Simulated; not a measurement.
BSiNH8O: several calculations on one system

**1. Relaxation**

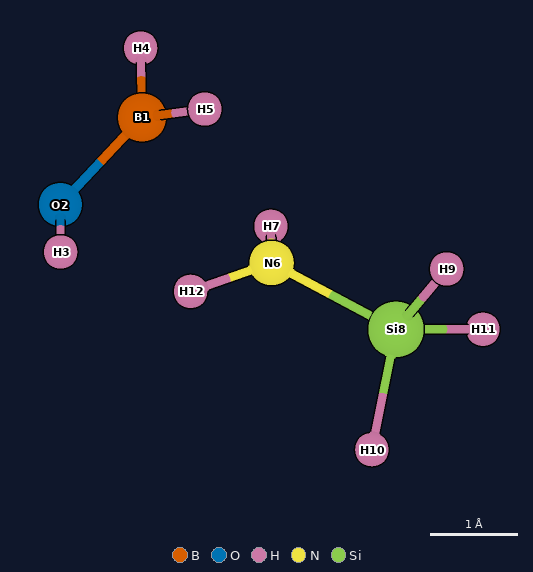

Starting structure of BSiNH8O. A ball-and-stick model, seen from a free direction.

The run was meant to prepare an end point of a later path (reaction) calculation, from a guessed geometry; whether the relaxed structure still is that end point isn't judged here.

All numbers below come from RHF/6-31G*.

Input file:
```yaml
crystal:
  periodic: [false, false, false]
  atoms:
    - { symbol: B, position_ang: [0.097395, -0.504677, 0.271923] }
    - { symbol: O, position_ang: [-0.476495, -0.487332, 1.526842] }
    - { symbol: H, position_ang: [-1.422844, -0.514079, 1.502683] }
    - { symbol: H, position_ang: [1.279379, -0.591818, 0.215326] }
    - { symbol: H, position_ang: [-0.593237, -0.531204, -0.702239] }
    - { symbol: "N", position_ang: [0.323446, 2.215418, 0.619463] }
    - { symbol: H, position_ang: [1.297826, 2.374207, 0.762888] }
    - { symbol: Si, position_ang: [-0.607129, 3.3395, -0.308716] }
    - { symbol: H, position_ang: [-1.106058, 2.757751, -1.572088] }
    - { symbol: H, position_ang: [-1.787335, 3.800899, 0.454043] }
    - { symbol: H, position_ang: [0.249509, 4.492853, -0.647661] }
    - { symbol: H, position_ang: [-0.073858, 1.68958, 1.401936] }
basis:
  gaussian: { orbitals: "6-31G*" }
hamiltonian:
  xc: hf
relax:
  f_tol: 0.03
  max_steps: 50
```

Run as
```bash
dft run input.yaml --threads 1 --pin off --max-ram 2048MiB --backend cpu --events-out ev --progress --plain --runs-dir out
```

**Where does the relaxation end?**

Over 24 accepted moves (28 points after the start) the energy falls by 3.12 kcal/mol. Largest force component: 0.88 eV/Å at the start, 0.013 eV/Å at the end. The line search rejected the trial steps at points 7, 10, 18, 26 of the run, counted from 0. The forces were under the threshold at step 24 (counted from 0), but the run went on from there. The atom that moves furthest after the best rigid fit is H11 (1.01 Å). Largest moves by element: H 1.01 Å, N 0.32 Å, O 0.25 Å, B 0.23 Å, Si 0.04 Å. Near-neighbour distances that change, for instance: B1–O2 1.380 → 1.352 Å, N6–H12 1.023 → 1.000 Å. Bond angles that change, for instance: N6–Si8–H11 108.6° → 115.2°, N6–Si8–H9 112.6° → 108.1°, Si8–N6–H12 122.4° → 119.0°. Among other motions, groups turn about N6–Si8 by about 70°. The run took 51 s on 1 thread of Arm Neoverse V2, with other jobs on the host, peak memory 0.14 GiB.

Final geometry:

```xyz
12

B    -0.0560   -0.5581    0.4309
O    -0.7073   -0.4833    1.6134
H    -1.6387   -0.3447    1.5198
H     1.1146   -0.7670    0.4636
H    -0.6565   -0.5211   -0.6012
N     0.5619    2.2292    0.3996
H     1.4950    2.2365    0.0417
Si   -0.6069    3.3142   -0.2760
H    -0.5432    3.1981   -1.7442
H    -1.9390    2.9108    0.2155
H    -0.4188    4.7414    0.0724
H     0.5755    2.0853    1.3888
```

The end point in the same view:

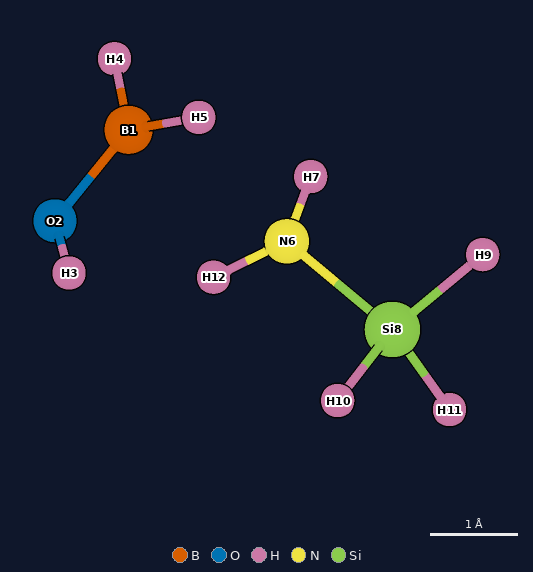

Limits of the set-up: the start holds two separate molecules, 2.2 Å apart at their closest, whose relative position is a soft coordinate and is computed without a dispersion correction; Hartree-Fock leaves out electron correlation.

**2. Relaxation**

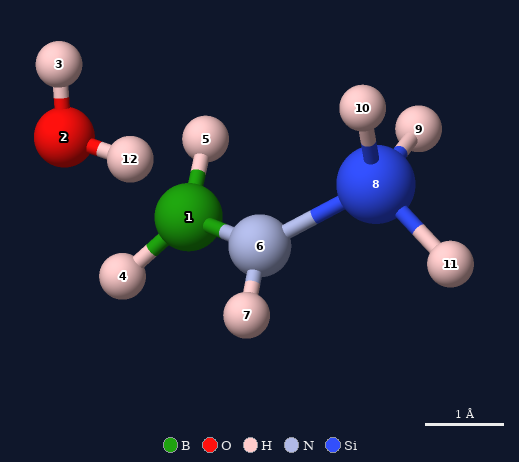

This is the input geometry for a relaxation of BSiNH8O. Style: ball-and-stick. Shown from a free direction.

The run was meant to prepare an end point of a later path (reaction) calculation, from a guessed geometry; whether the relaxed structure still is that end point isn't judged here.

Method: RHF/6-31G* in the program.

The input:
```yaml
crystal:
  periodic: [false, false, false]
  atoms:
    - { symbol: B, position_ang: [0.350293, 0.370102, -0.306434] }
    - { symbol: O, position_ang: [-0.482361, -0.065504, 2.130086] }
    - { symbol: H, position_ang: [-1.394978, -0.206838, 2.346897] }
    - { symbol: H, position_ang: [1.273899, -0.351049, -0.126403] }
    - { symbol: H, position_ang: [-0.634625, 0.009223, -0.868559] }
    - { symbol: "N", position_ang: [0.468673, 1.804877, 0.05091] }
    - { symbol: H, position_ang: [1.347831, 2.079232, 0.442551] }
    - { symbol: Si, position_ang: [-0.608917, 3.089187, -0.416926] }
    - { symbol: H, position_ang: [-1.333162, 2.722496, -1.64457] }
    - { symbol: H, position_ang: [-1.610238, 3.399136, 0.628499] }
    - { symbol: H, position_ang: [0.188351, 4.310009, -0.649014] }
    - { symbol: H, position_ang: [-0.384166, 0.88023, 1.937362] }
basis:
  gaussian: { orbitals: "6-31G*" }
hamiltonian:
  xc: hf
relax:
  f_tol: 0.03
  max_steps: 50
output:
  orbitals: {}
```

Launched with:
```bash
dft run input.yaml --threads 1 --pin off --max-ram 2048MiB --backend cpu --events-out ev --progress --plain --runs-dir out
```

Predict the outcome.

The atom that moves furthest after the best rigid fit is H12 (0.87 Å). Largest moves by element: H 0.87 Å, N 0.38 Å, O 0.38 Å, B 0.24 Å, Si 0.07 Å. Some distances before and after: B1–N6 1.483 → 1.410 Å, O2–H12 0.970 → 0.948 Å, B1–H4 1.186 → 1.191 Å. Over 23 accepted moves (28 points after the start) the energy falls by 3.85 kcal/mol. The largest force component goes from 1.9 to 0.01 eV/Å. The line search rejected the trial steps at points 5, 13, 15, 22, 27 of the run, counted from 0. The forces were under the threshold at step 16 (counted from 0), but the run went on from there.

Final geometry:

```xyz
12

B     0.5442    0.4608   -0.4061
O    -0.7793   -0.0163    2.3546
H    -1.5673   -0.4069    2.0013
H     1.4704   -0.2636   -0.2194
H    -0.5022    0.0247   -0.7785
N     0.6938    1.8539   -0.2520
H     1.5928    2.1665    0.0558
Si   -0.5455    3.0647   -0.4100
H    -1.5764    2.5856   -1.3436
H    -1.1999    3.3675    0.8839
H     0.0536    4.3191   -0.9045
H    -1.0035    0.8852    2.5430
```

After the run, drawn alike:

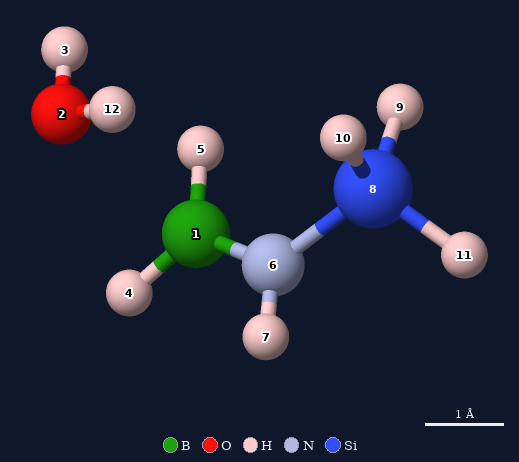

Limits of the set-up: the start holds two separate molecules, 2.3 Å apart at their closest, whose relative position is a soft coordinate and is computed without a dispersion correction; Hartree-Fock leaves out electron correlation.

**3. Path**

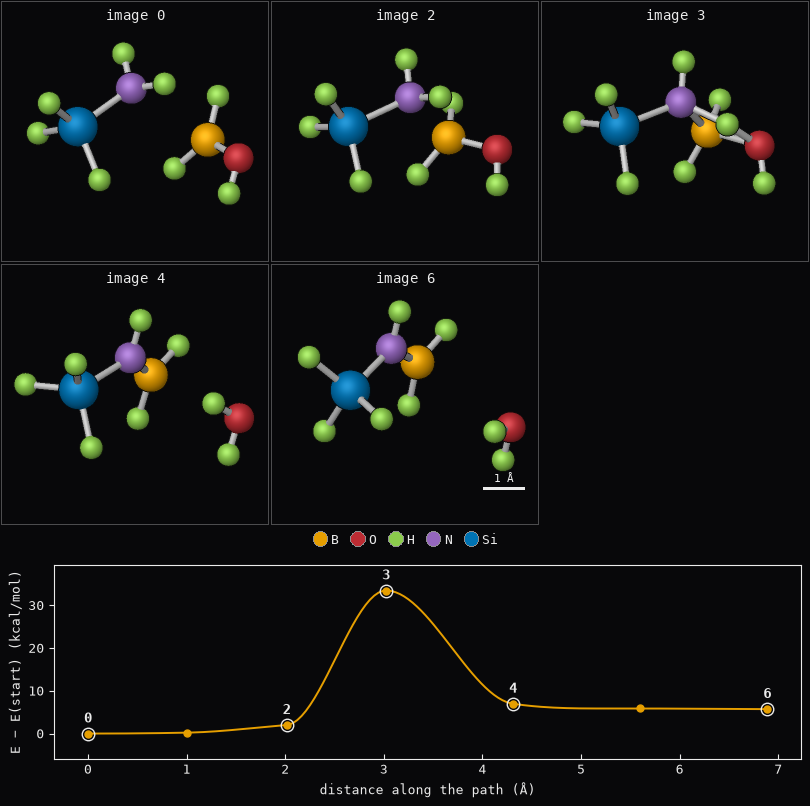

NEB run on BSiNH₈O, made up at the start of BH3O and SiNH5. Images are numbered from 0 (start) to 6 (end). A ball-and-stick model, seen at a tilt.

Method: RHF/6-31G*. Set-up: 5 movable images; climbing image; force threshold 0.05 eV/Å; iteration limit 60; starting path through a guess of the saddle point.

Q: What happens along the path, and what is the barrier?

A: The highest point, image 3, lies 33.5 kcal/mol above the start and 27.7 kcal/mol above the end; the end is at +5.7 kcal/mol relative to the start. Breaking: B–O (1.35 → 3.10 Å), H–N (1.00 → 3.41 Å). Forming: B–N (2.86 → 1.41 Å), H–O (2.88 → 0.95 Å). The band converged in 23 iterations, with a climbing image at the top. At the top, the vibrational analysis gives one imaginary mode (1862i cm⁻¹), as a transition state must have.

Limits of the set-up: the start holds two separate molecules, 2.9 Å apart at their closest, whose relative position is a soft coordinate and is computed without a dispersion correction; Hartree-Fock leaves out electron correlation.
